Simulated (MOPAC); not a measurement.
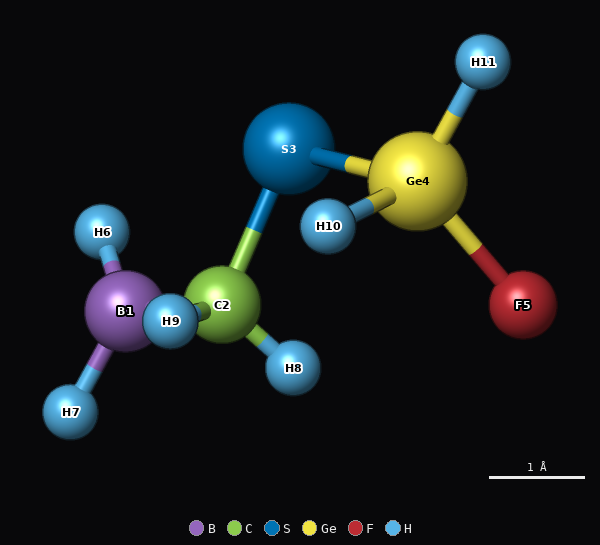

Fig. 1: The structure as given in the input (ball-and-stick view, seen at a tilt; atoms are numbered from 1 in the order of the input). Sticks mark near contacts. Bond lengths as drawn: B–C 1.56 Å, B–H 1.15 to 1.23 Å, C–H 1.02 to 1.09 Å, C–S 1.79 Å, F–Ge 1.75 Å, Ge–H 1.50 to 1.62 Å and Ge–S 2.21 Å.

Property calculation of CH6BFGeS

- system: CH6BFGeS, SMILES BC[S][GeH2][F]
- method: PM6-D3H4, closed shell, dispersion D3H4, COSMO solvent thf (MOPAC 23.2.5)

A bond length was changed on purpose from its optimised value.

Input (ch6bfges.mop):
```
1SCF BONDS PL CHARGE=0 EPS=7.43 DISP SUPER SINGLET PM6-D3H4 AUX(PRECISION=9) THREADS=1
properties of CH6BFGeS

B  -0.66205 1  1.73375 1  1.31448 1
C  -0.44565 1  0.66656 1  0.19798 1
S   1.00125 1 -0.29795 1  0.62688 1
Ge  0.96705 1 -1.59335 1 -1.16042 1
F   1.08935 1 -0.63894 1 -2.62392 1
H  -0.00275 1  1.90376 1  2.24168 1
H  -1.60505 1  2.51076 1  1.18948 1
H  -0.26750 1  1.13520 1 -0.68800 1
H  -1.32365 1  0.01986 1  0.18188 1
H  -0.48855 1 -2.30064 1 -1.15962 1
H   2.00035 1 -2.67645 1 -1.08192 1
```

File mol.xyz:
```
11
properties of CH6BFGeS
B     -0.662050     1.733755     1.314479
C     -0.445650     0.666555     0.197979
S      1.001250    -0.297945     0.626879
Ge     0.967050    -1.593345    -1.160421
F      1.089350    -0.638945    -2.623921
H     -0.002750     1.903755     2.241679
H     -1.605050     2.510755     1.189479
H     -0.267500     1.135200    -0.688000
H     -1.323650     0.019855     0.181879
H     -0.488550    -2.300645    -1.159621
H      2.000350    -2.676445    -1.081921
```

Launched with:
```bash
obabel mol.xyz -omop -xk "1SCF BONDS PL CHARGE=0 EPS=7.43 DISP SUPER SINGLET PM6-D3H4 AUX(PRECISION=9) THREADS=1" -O ch6bfges.mop
mopac ch6bfges.mop
```

Output:
```
MOPAC v23.2.5
PM6-D3H4 CALCULATION RESULTS

 *  PM6-D3H4   - CORRECT DISPERSION AND HYDROGEN BOND TERMS USING THE D3H4 METHOD
 *  SINGLET    - SPIN STATE DEFINED AS A SINGLET
 *
 *
 *
 *                 CHARGE ON SYSTEM = 0
 *
 *
 *
 *  EPS=7.43   - USE COSMO IMPLICIT SOLVATION MODEL
 *  1SCF       - DO 1 SCF AND THEN STOP
 *  THREADS=1  - MULTI-THREADING NOT USED
 *  AUX        - OUTPUT AUXILIARY INFORMATION
 *  DISP       - PRINT DISPERSION AND HYDROGEN BOND ENERGIES
 *  BONDS      - FINAL BOND-ORDER MATRIX TO BE PRINTED
 *  SUPER      - PRINT SUPERDELOCALIZABILITIES
 *  PL         - MONITOR CONVERGENCE IN DENSITY MATRIX
1SCF BONDS PL CHARGE=0 EPS=7.43 DISP SUPER SINGLET PM6-D3H4 AUX(PRECISION=9) THREADS=1
 properties of CH6BFGeS

   ATOM   CHEMICAL          X               Y               Z
  NUMBER   SYMBOL      (ANGSTROMS)     (ANGSTROMS)     (ANGSTROMS)

     1       B         -0.66205000  *   1.73375000  *   1.31448000  *
     2       C         -0.44565000  *   0.66656000  *   0.19798000  *
     3       S          1.00125000  *  -0.29795000  *   0.62688000  *
     4      Ge          0.96705000  *  -1.59335000  *  -1.16042000  *
     5       F          1.08935000  *  -0.63894000  *  -2.62392000  *
     6       H         -0.00275000  *   1.90376000  *   2.24168000  *
     7       H         -1.60505000  *   2.51076000  *   1.18948000  *
     8       H         -0.26750000  *   1.13520000  *  -0.68800000  *
     9       H         -1.32365000  *   0.01986000  *   0.18188000  *
    10       H         -0.48855000  *  -2.30064000  *  -1.15962000  *
    11       H          2.00035000  *  -2.67645000  *  -1.08192000  *

          CARTESIAN COORDINATES

    NO.       ATOM           X           Y           Z

     1         B         -0.6621      1.7338      1.3145
     2         C         -0.4456      0.6666      0.1980
     3         S          1.0012     -0.2980      0.6269
     4        Ge          0.9671     -1.5934     -1.1604
     5         F          1.0894     -0.6389     -2.6239
     6         H         -0.0028      1.9038      2.2417
     7         H         -1.6051      2.5108      1.1895
     8         H         -0.2675      1.1352     -0.6880
     9         H         -1.3236      0.0199      0.1819
    10         H         -0.4886     -2.3006     -1.1596
    11         H          2.0004     -2.6764     -1.0819

           Empirical Formula: C H6 B S Ge F  =    11 atoms

      MOLECULAR POINT GROUP   :   C1

 SINGLET STATE CALCULATION

      RHF CALCULATION, NO. OF DOUBLY OCCUPIED LEVELS = 15

 ITERATION   1 PLS= 0.100E+01 0.000E+00 ENERGY     3515.961308 DELTAE 3415.9613078
 ITERATION   2 PLS= 0.120E+01 0.000E+00 ENERGY       12.923654 DELTAE-3503.0376539
 ITERATION   3 PLS= 0.485E-01 0.000E+00 ENERGY       -9.014108 DELTAE  -21.9377616
 ITERATION   4 PLS= 0.423E-01 0.000E+00 ENERGY      -59.256983 DELTAE  -50.2428756
 ITERATION   5 PLS= 0.325E-01 0.000E+00 ENERGY      -37.293758 DELTAE   21.9632253
 ITERATION   6 PLS= 0.157E-01 0.000E+00 ENERGY      -37.907731 DELTAE   -0.6139727
 ITERATION   7 PLS= 0.102E-01 0.000E+00 ENERGY      -38.928332 DELTAE   -1.0206015
 ITERATION   8 PLS= 0.314E-02 0.000E+00 ENERGY      -38.182152 DELTAE    0.7461804
 ITERATION   9 PLS= 0.182E-02 0.000E+00 ENERGY      -38.192913 DELTAE   -0.0107616
 ITERATION  10 PLS= 0.920E-03 0.000E+00 ENERGY      -38.201208 DELTAE   -0.0082947
 ITERATION  11 PLS= 0.167E-03 0.000E+00 ENERGY      -38.197483 DELTAE    0.0037255
 ITERATION  12 PLS= 0.153E-03 0.000E+00 ENERGY      -38.197643 DELTAE   -0.0001602
 ITERATION  13 PLS= 0.137E-03 0.000E+00 ENERGY      -38.198758 DELTAE   -0.0011149
 ITERATION  14 PLS= 0.612E-04 0.000E+00 ENERGY      -38.197935 DELTAE    0.0008226
 ITERATION   1 PLS= 0.459E-04 0.000E+00 ENERGY      -44.117056 DELTAE -144.1170561
 ITERATION   2 PLS= 0.264E-01 0.000E+00 ENERGY      -44.896033 DELTAE   -0.7789773
 ITERATION   3 PLS= 0.126E-01 0.000E+00 ENERGY      -45.064434 DELTAE   -0.1684011
 ITERATION   4 PLS= 0.696E-02 0.000E+00 ENERGY      -45.216605 DELTAE   -0.1521702
 ITERATION   5 PLS= 0.230E-02 0.000E+00 ENERGY      -45.153526 DELTAE    0.0630789
 ITERATION   6 PLS= 0.148E-02 0.000E+00 ENERGY      -45.157520 DELTAE   -0.0039940
 ITERATION   7 PLS= 0.111E-02 0.000E+00 ENERGY      -45.174583 DELTAE   -0.0170634
 ITERATION   8 PLS= 0.172E-03 0.000E+00 ENERGY      -45.163009 DELTAE    0.0115738
 ITERATION   9 PLS= 0.111E-03 0.000E+00 ENERGY      -45.163097 DELTAE   -0.0000872
 ITERATION  10 PLS= 0.790E-04 0.000E+00 ENERGY      -45.163412 DELTAE   -0.0003154
 ITERATION  11 PLS= 0.338E-04 0.000E+00 ENERGY      -45.163229 DELTAE    0.0001831

 -------------------------------------------------------------------------------
 1SCF BONDS PL CHARGE=0 EPS=7.43 DISP SUPER SINGLET PM6-D3H4 AUX(PRECISION=9) THREADS=1
 properties of CH6BFGeS

     1SCF WAS SPECIFIED, SO BFGS WAS NOT USED
     SCF FIELD WAS ACHIEVED

                              PM6-D3H4 CALCULATION

          FINAL HEAT OF FORMATION =        -45.16323 KCAL/MOL =    -188.96297 KJ/MOL

          TOTAL ENERGY            =     -22720.61656 KCAL/MOL = ELECTRONIC ENERGY + CORE-CORE REPULSION + SOLVATION ENERGY
          ENERGY OF ATOMS         =      22673.68330 KCAL/MOL
                              SUM =        -46.93325 KCAL/MOL
          DISPERSION ENERGY       =         -0.98369 KCAL/MOL
          H - H CORRECTION ENERGY =          2.75371 KCAL/MOL
                              SUM =        -45.16323 KCAL/MOL = FINAL HEAT OF FORMATION

          VAN DER WAALS AREA      =        146.19 SQUARE ANGSTROMS

          TOTAL ENERGY            =       -985.25918 EV
          ELECTRONIC ENERGY       =      -1178.32882 EV
          CORE-CORE REPULSION     =        193.06964 EV

          DIELECTRIC ENERGY       =         -0.35673 EV
          COSMO AREA              =        146.19 SQUARE ANGSTROMS
          COSMO VOLUME            =        141.21 CUBIC ANGSTROMS

          IONIZATION POTENTIAL    =          9.362802 EV
          HOMO LUMO ENERGIES (EV) =         -9.363 -0.462
          NO. OF FILLED LEVELS    =         15
          MOLECULAR WEIGHT        =        152.5168         POINT GROUP:  C1

          MOLECULAR DIMENSIONS (Angstroms)

            Atom       Atom       Distance
            H    11    H     7     6.71307
            H     6    F     5     3.70302
            F     5    H    10     2.44858

          SCF CALCULATIONS        =          2

          WALL-CLOCK TIME         =      0.062 SECONDS
          COMPUTATION TIME        =      0.025 SECONDS

   ATOM   CHEMICAL          X               Y               Z
  NUMBER   SYMBOL      (ANGSTROMS)     (ANGSTROMS)     (ANGSTROMS)

     1       B         -0.66205000  *   1.73375000  *   1.31448000  *
     2       C         -0.44565000  *   0.66656000  *   0.19798000  *
     3       S          1.00125000  *  -0.29795000  *   0.62688000  *
     4      Ge          0.96705000  *  -1.59335000  *  -1.16042000  *
     5       F          1.08935000  *  -0.63894000  *  -2.62392000  *
     6       H         -0.00275000  *   1.90376000  *   2.24168000  *
     7       H         -1.60505000  *   2.51076000  *   1.18948000  *
     8       H         -0.26750000  *   1.13520000  *  -0.68800000  *
     9       H         -1.32365000  *   0.01986000  *   0.18188000  *
    10       H         -0.48855000  *  -2.30064000  *  -1.15962000  *
    11       H          2.00035000  *  -2.67645000  *  -1.08192000  *

                             CARTESIAN COORDINATES

   1    B       -0.662050000     1.733750000     1.314480000
   2    C       -0.445650000     0.666560000     0.197980000
   3    S        1.001250000    -0.297950000     0.626880000
   4   Ge        0.967050000    -1.593350000    -1.160420000
   5    F        1.089350000    -0.638940000    -2.623920000
   6    H       -0.002750000     1.903760000     2.241680000
   7    H       -1.605050000     2.510760000     1.189480000
   8    H       -0.267500000     1.135200000    -0.688000000
   9    H       -1.323650000     0.019860000     0.181880000
  10    H       -0.488550000    -2.300640000    -1.159620000
  11    H        2.000350000    -2.676450000    -1.081920000

           Empirical Formula: C H6 B S Ge F  =    11 atoms

      MOLECULAR POINT GROUP   :   C1

                  EIGENVALUES
 -38.73974 -30.35172 -23.43215 -18.56572 -16.96826 -15.35003 -15.26506 -15.06990
 -14.04996 -13.29462 -12.47725 -11.35184 -10.81005 -10.24184  -9.36280  -0.46188
  -0.09416   0.10997   0.43835   1.75975   1.97997   1.99738   2.12708   2.42840
   2.53344   2.86980   2.92265   4.95106   5.63575   5.80143   6.50110

           SUPERDELOCALIZABILITIES

 Mulliken electronegativity:        4.912342
 Parr & Pople absolute hardness:    4.450460
 Schuurmann MO shift alpha:        -4.912342

 Ehomo:                            -9.362802
 Elumo:                            -0.461882

  a   n        Dn(r)        De(r)   q(r) - Z(r)

  B   1    -0.749976    -0.335854    -2.890772
  C   2    -0.434436    -0.447965    -4.423219
  S   3    -1.792797    -0.884210    -6.387563
 Ge   4    -1.161352    -0.013441    -0.085648
  F   5    -0.806690    -0.329968    -2.880367

 Total:    -4.945251    -2.011438

  a   n        piS(r)

  B   1    -0.218048
  C   2    -0.206414
  S   3    -0.235643
 Ge   4    -0.241375
  F   5    -0.057993

 Total:    -0.959473

  a   n       homo-1         homo         lumo       lumo+1

  B   1     5.630317     0.208059     0.526588    96.118253
  C   2     7.798693     2.397430     1.190131     0.769359
  S   3    51.778070    88.834830    38.042486     0.122653
 Ge   4     1.289373     0.667720     2.925665     0.079903
  F   5    14.000646     1.079246    39.703418     0.031598

              NET ATOMIC CHARGES AND DIPOLE CONTRIBUTIONS

  ATOM NO.   TYPE          CHARGE      No. of ELECS.   s-Pop       p-Pop       d-Pop
    1          B           0.109238        2.8908     1.12664     1.76412
    2          C          -0.423245        4.4232     1.10519     3.31805
    3          S          -0.387529        6.3875     1.93573     4.33918     0.11261
    4         Ge           0.640661        3.3593     1.18825     2.17108
    5          F          -0.479648        7.4796     1.96370     5.51595
    6          H           0.029178        0.9708     0.97082
    7          H           0.018938        0.9811     0.98106
    8          H           0.185994        0.8140     0.81401
    9          H           0.201850        0.7981     0.79815
   10          H           0.051812        0.9482     0.94819
   11          H           0.052751        0.9472     0.94725
 DIPOLE           X         Y         Z       TOTAL
 POINT-CHG.    -2.122    -3.044     1.016     3.847
 HYBRID         0.170     0.691    -0.449     0.842
 SUM           -1.952    -2.352     0.567     3.109

          ATOMIC ORBITAL ELECTRON POPULATIONS

     Atom    s        px        py        pz      x^2-y^2     xz        z^2       yz        xy
    1  B   1.12664   0.63717   0.49622   0.63072
    2  C   1.10519   1.02285   1.11217   1.18304
    3  S   1.93573   1.39198   1.50812   1.43909   0.02512   0.01376   0.01630   0.03046   0.02697
    4 Ge   1.18825   0.96701   0.69817   0.50590
    5  F   1.96370   1.98762   1.85945   1.66888
    6  H   0.97082
    7  H   0.98106
    8  H   0.81401
    9  H   0.79815
   10  H   0.94819
   11  H   0.94725

          BONDING CONTRIBUTION OF EACH M.O.

  0.1668  0.8935  1.5788  1.5366  1.7992  0.3952  0.6342  1.3165  1.5969  1.6912
  1.8256  1.9373  1.9626  1.6060  0.2729 -1.7776 -0.1796 -1.1292 -1.2643 -0.3994
 -0.2232 -0.1858 -0.0882 -1.5447 -1.6410 -1.5112 -1.7132 -1.8669 -1.8871 -1.9020
 -1.9000

            (VALENCIES)   BOND ORDERS

     1  B     (3.021)     2  C 1.007     6  H 0.976     7  H 0.973     9  H 0.024     8  H 0.022     3  S 0.011

     2  C     (3.898)     1  B 1.007     3  S 1.003     8  H 0.935     9  H 0.926

     3  S     (2.007)     2  C 1.003     4 Ge 0.903     5  F 0.035    10  H 0.019    11  H 0.014     1  B 0.011

     4 Ge     (3.564)    11  H 0.954    10  H 0.953     3  S 0.903     5  F 0.739

     5  F     (0.805)     4 Ge 0.739     3  S 0.035    10  H 0.016    11  H 0.014

     6  H     (0.999)     1  B 0.976

     7  H     (1.000)     1  B 0.973

     8  H     (0.965)     2  C 0.935     1  B 0.022

     9  H     (0.959)     2  C 0.926     1  B 0.024

    10  H     (0.997)     4 Ge 0.953     3  S 0.019     5  F 0.016

    11  H     (0.997)     4 Ge 0.954     5  F 0.014     3  S 0.014

 *                    *
 * JOB ENDED NORMALLY *
 *                    *

 TOTAL JOB TIME:             0.07 SECONDS

 == MOPAC DONE ==
```

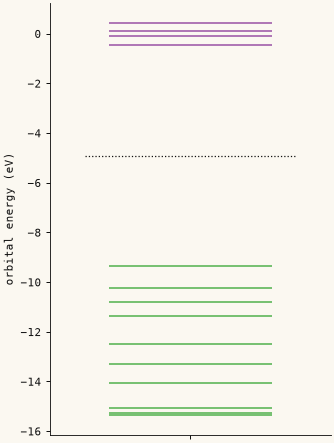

Fig. 2: Orbital energies near the frontier; the dotted line parts filled from empty levels, and levels within 0.02 eV of each other stand side by side. Highest filled −9.36 eV, lowest empty −0.46 eV, 8.90 eV apart.

Summary:

```json
{"quantity": "outcome", "value": "converged"}
{"quantity": "total energy", "value": "−36.207607 hartree"}
{"quantity": "dispersion energy", "value": "−0.001568 hartree"}
{"quantity": "heat of formation", "value": "−45.16 kcal/mol"}
{"quantity": "basis functions", "value": "31"}
{"quantity": "HOMO", "value": "−9.36 eV"}
{"quantity": "LUMO", "value": "−0.46 eV"}
{"quantity": "dipole moment", "value": "3.11 D"}
{"quantity": "hardware", "value": "1 thread of Arm Neoverse N1, 16 GiB of memory available, shared host"}
{"quantity": "peak memory", "value": "0.072 GiB"}
```

Notes:

MOPAC's energies along a path are heats of formation.
